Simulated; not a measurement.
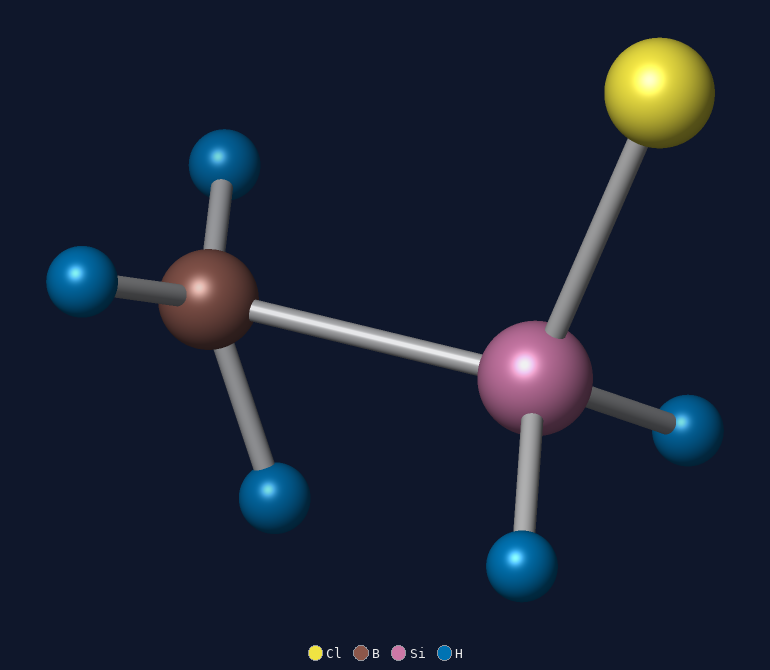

A ball-and-stick model of a molecule. Every bond is drawn as one stick, whatever its order.

The species is neutral and a spin doublet.

> Count the atoms of each element.

BClH5Si, 8 atoms: 1 boron, 1 chlorine, 5 hydrogen and 1 silicon.

> Give the symmetry (Schoenflies symbol).

Cs.

The parts below concern this one geometry. Atoms keep their numbers from picture to picture. The computed structure is the end point of a PBE0-D4/def2-TZVP optimisation.

## Shape

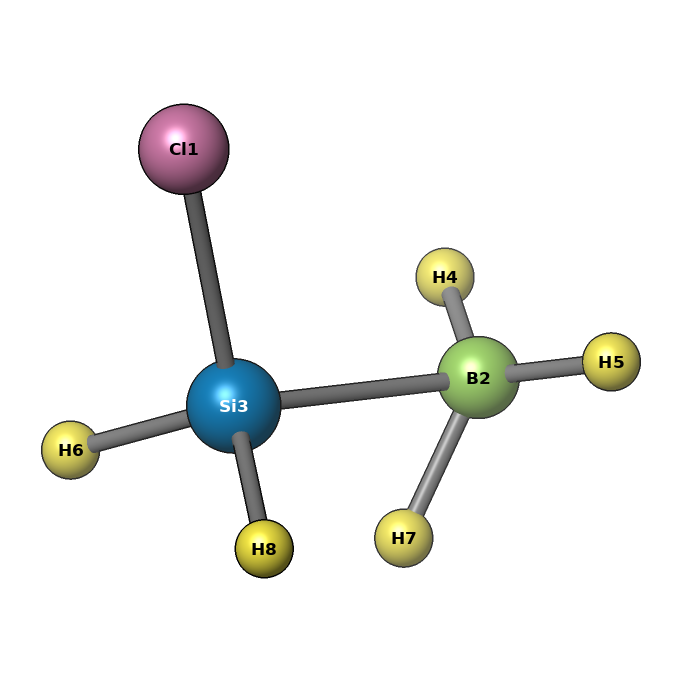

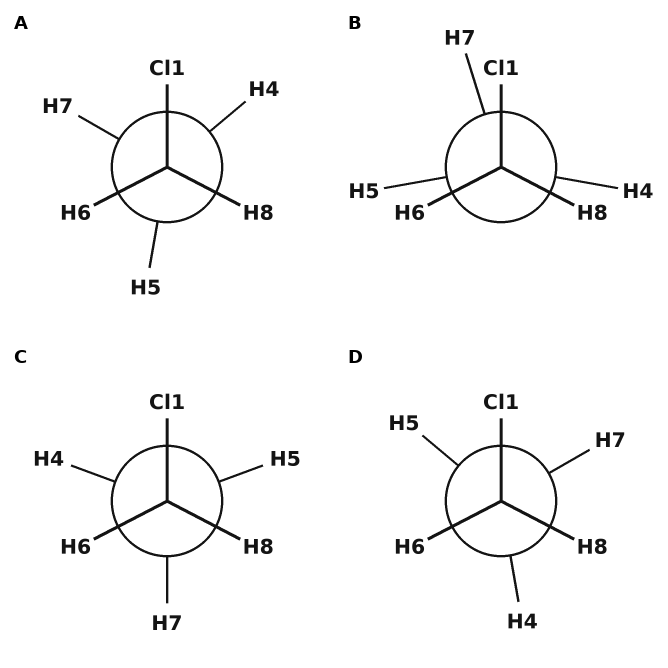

Distant atoms are faded towards the background colour. Bonds that would overlap in a projection are set slightly apart.

> Which Newman projection shows the view along Si3–B2, with Si3 in front?

C. The torsion angle Cl1–Si3–B2–H4 is −70°, synclinal (gauche).

## Vibrations

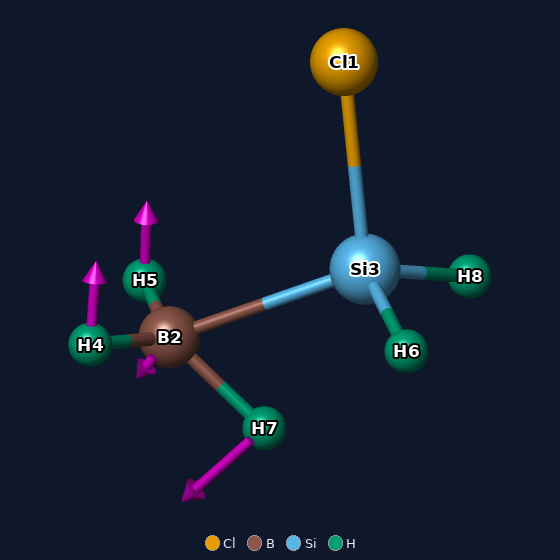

The arrows show one normal mode. Harmonic vibrations computed with UKS PBE0-D4/def2-TZVP at a stationary point of the same level.

> Estimate its harmonic wavenumber.

519 cm⁻¹; it is mode 5 of 18 counted from the lowest.

## Electronic properties

Level of theory: UKS CAM-B3LYP-D4/def2-TZVPP.

Computed properties:

- ⟨S²⟩ of the determinant: 0.754
- dispersion correction: −12.4 kJ/mol

## Charges

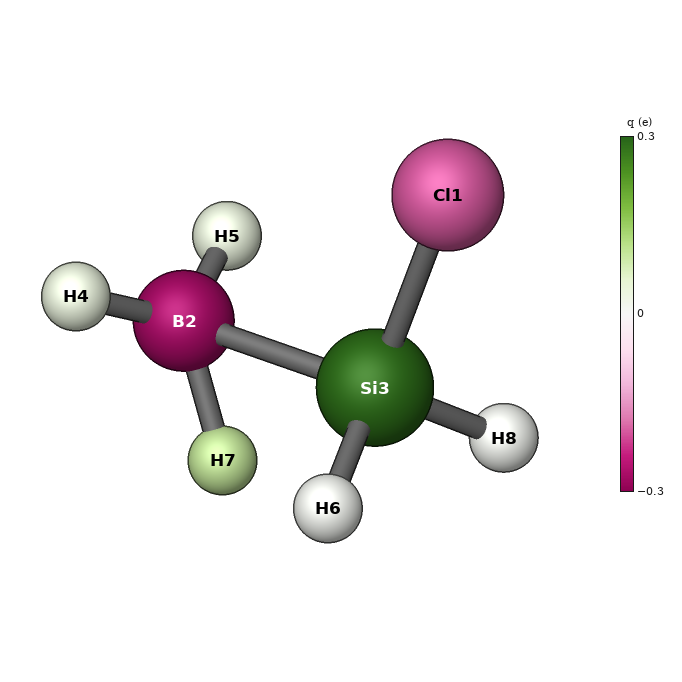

Atoms are coloured by their Mulliken charges. Properties computed with UKS PBE0-D4/def2-TZVP.

List the Mulliken charges.

```tsv
atom	value (e)
Cl1	−0.20
B2	−0.27
Si3	0.29
H4	0.03
H5	0.03
H6	0.01
H7	0.10
H8	0.01
```

## Dipole moment

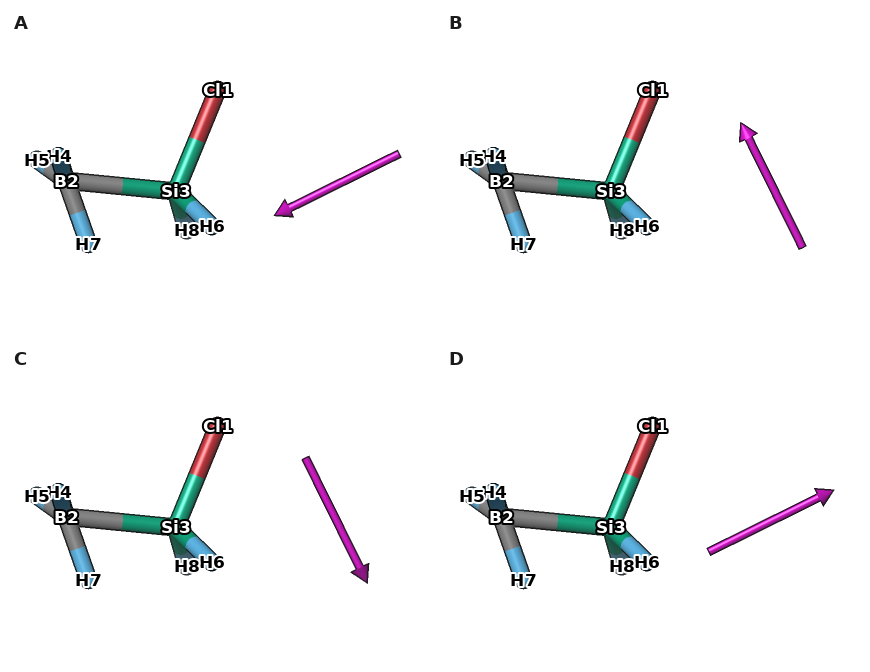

The same molecule four times, each with an arrow. Level of theory: UKS PBE0-D4/def2-TZVP.

> Which arrow points along the dipole moment, from the negative to the positive end?

C. The dipole moment is 1.51 D; it points from the side of H4, H5 to the side of H6, H8 (the outermost atoms at the two ends).

Mulliken values depend strongly on the basis set and can even reverse the polarity of a bond.

Wall times with 8 atoms in the input: CAM-B3LYP-D4/def2-TZVPP, 2.6 s; PBE0-D4/def2-TZVP, 18 s; PBE0-D4/def2-TZVP vibrational analysis, 51 s. They ran on 4 threads (processor not recorded). Each time covers all that its run computed. The program was a development build.
